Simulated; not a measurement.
# Phonon sideband, S = 11.8

A model of a colour centre with displaced harmonic modes; the modes are chosen for illustration and stand for no material. The left panel shows three vibrations and how strongly an electronic transition excites each, the right one the spectrum that follows, at 4 K, 77 K and 600 K. The transition without any vibration lies at 4.323 eV (dashed).

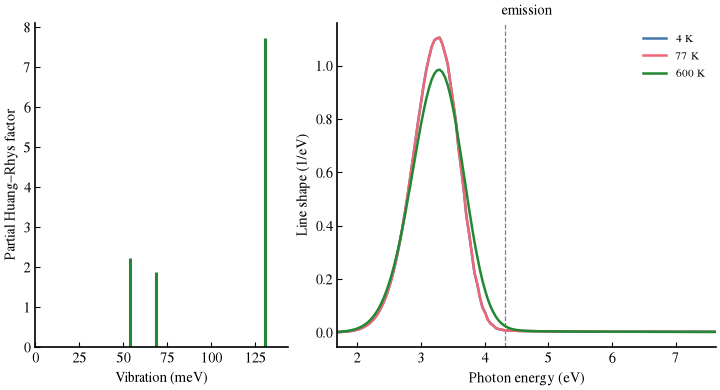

The Huang–Rhys factors add up to 11.81, the mean number of quanta that the transition leaves behind at low temperature. The mode at 130.3 meV carries the largest part of the relaxation energy, which is 1.25 eV in all. At absolute zero the zero-phonon line has a share exp(−11.81) = 7.4 × 10⁻⁶ of the line shape, before the factor of the photon energy that emission and absorption add, so the spectrum is all sideband. From 4 K to 600 K the emission's width at half height goes from 798 to 924 meV.

Unless a measurement is named, the values are calculated.

Run time: 0.7 s on 1 thread of Arm Neoverse N1, shared host (sum-sidebands (post-processing)).
